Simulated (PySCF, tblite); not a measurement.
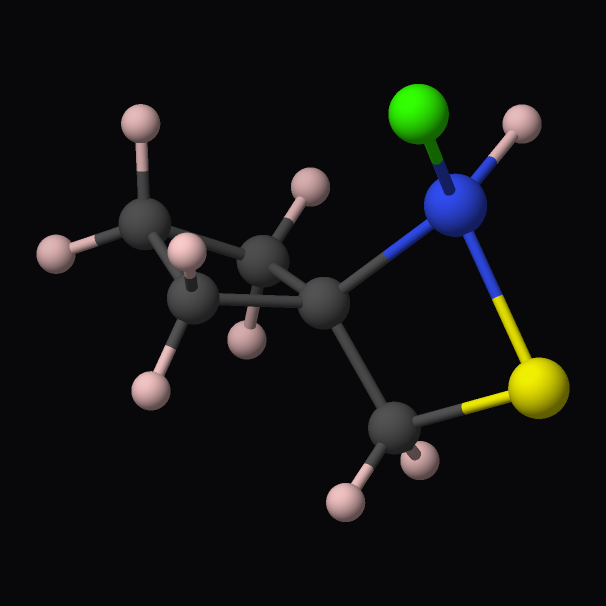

Colours: chlorine green, silicon blue, sulfur yellow, carbon dark grey, hydrogen pink.

The computed structure is the end point of a GFN2-xTB optimisation. A GFN2-xTB frequency run at this geometry shows a minimum.

Identify the structure.

Formula C5H9ClSSi. As SMILES it reads `Cl[Si@H]1SCC12CCC2`. Independent rings (smallest set): 2 of 4 members. Among its groups: Si–H bond. This geometry has C1 symmetry. Coordination, clear cases only: 1 S bent; 1 C tetrahedral.

More results for the same structure follow; atom numbers are the same in all pictures, views and colours differ.

### Ring current

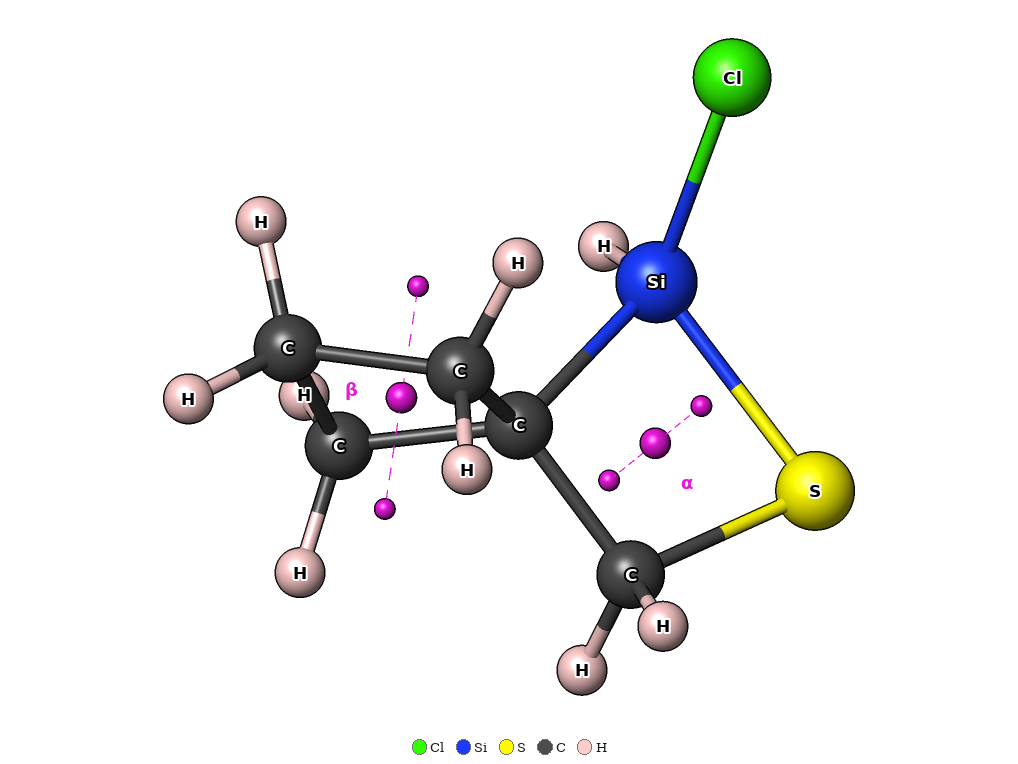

The small points mark where nucleus-independent chemical shifts (NICS) were computed: at the centre of each lettered ring and 1 Å above and below it. A GFN2-xTB frequency run at this geometry shows a minimum. Properties computed with GIAO PBE0/pcSseg-1 NMR shielding, non-relativistic, gas phase (PySCF 2.14.0).

Give NICS(0), NICS(1) and the out-of-plane component NICS(1)zz for each ring (means of the two sides).

```csv
ring,members,NICS(0),NICS(1),NICS(1)zz
α,C2SSi,−3.5,−1.7,6.2
β,C4,−1.7,−1.4,3.9
```

Values in ppm.

### NMR shielding

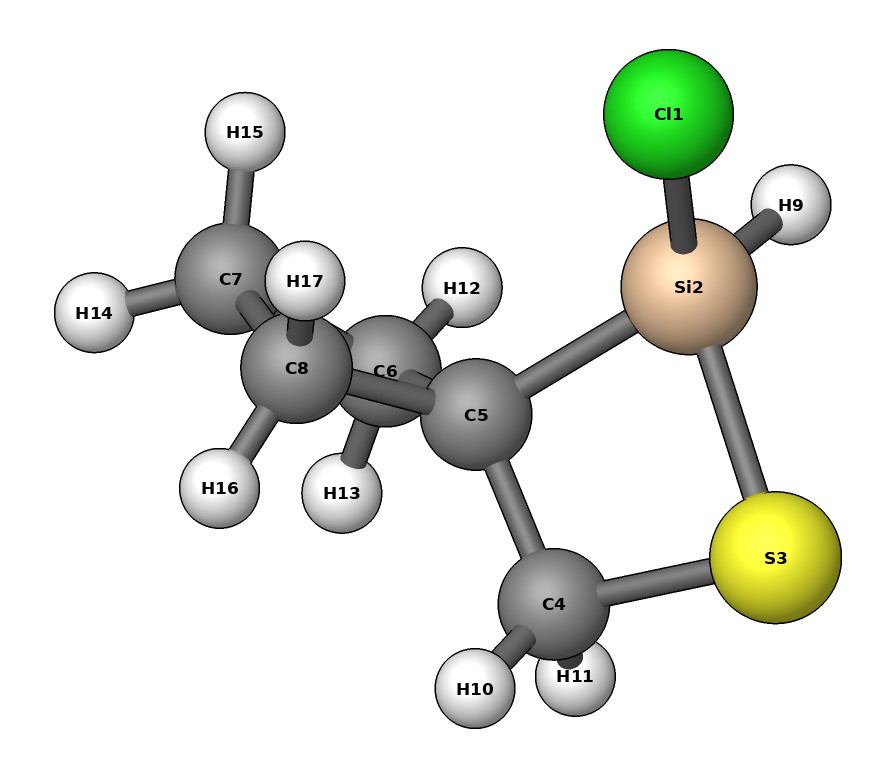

A GFN2-xTB frequency run at this geometry shows a minimum. Method: GIAO PBE0/pcSseg-1 NMR shielding, non-relativistic, gas phase (PySCF 2.14.0). Principal shieldings σ11 ≤ σ22 ≤ σ33, span Ω = σ33 − σ11, skew κ = 3(σiso − σ22)/Ω.

Give the shielding tensors of the S atoms.

```csv
atom,σ11,σ22,σ33,σiso,Ω,κ
S3,336.3,561.2,791.8,563.1,455.5,0.01
```

Shieldings and span in ppm.

### Excitation

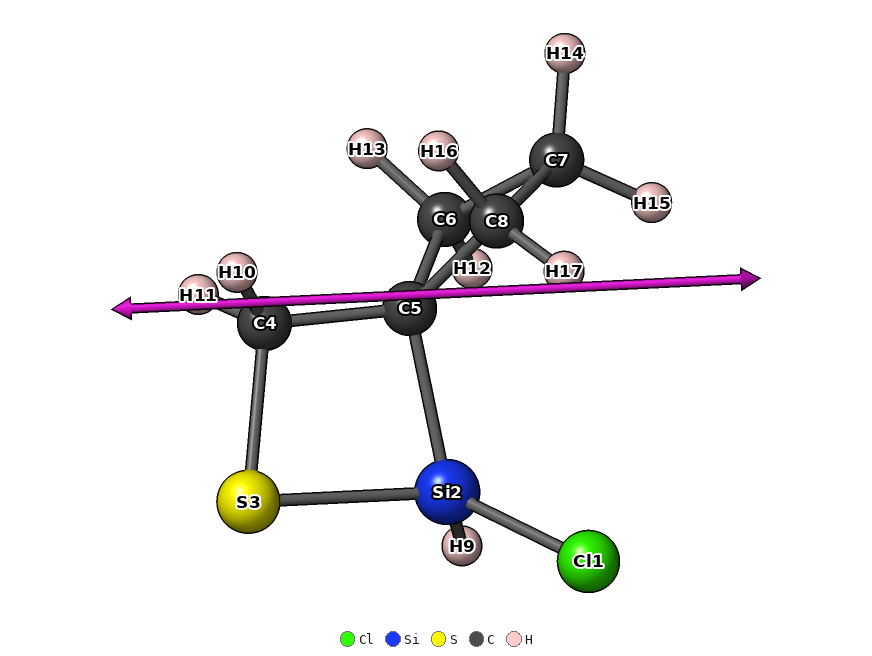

The double arrow shows the direction of the transition dipole to excited singlet state 7 (its length means nothing). A GFN2-xTB frequency run at this geometry shows a minimum. Properties computed with TDDFT CAM-B3LYP/def2-SVPD, vertical, gas phase, core orbitals frozen in the response (PySCF 2.14.0).

Give its energy, strength and character.

Answer. 6.92 eV (179 nm), oscillator strength 0.089, of mixed character, with the largest part HOMO → LUMO+3 (weight 0.23); transition dipole 1.84 D.

The geometry is semi-empirical. Around Si such bond lengths and angles can be off by a tenth of an ångström or more and by several degrees, and values that hang on the shape move with them.

Wall time of the runs with 17 atoms in the input: PBE0/pcSseg-1 NMR shielding in PySCF, 67 s; TDDFT CAM-B3LYP/def2-SVPD in PySCF, 2.2 min. They ran on one thread of Arm Neoverse N1. Each time covers all that its run computed. The hosts were shared, so the times are rough.
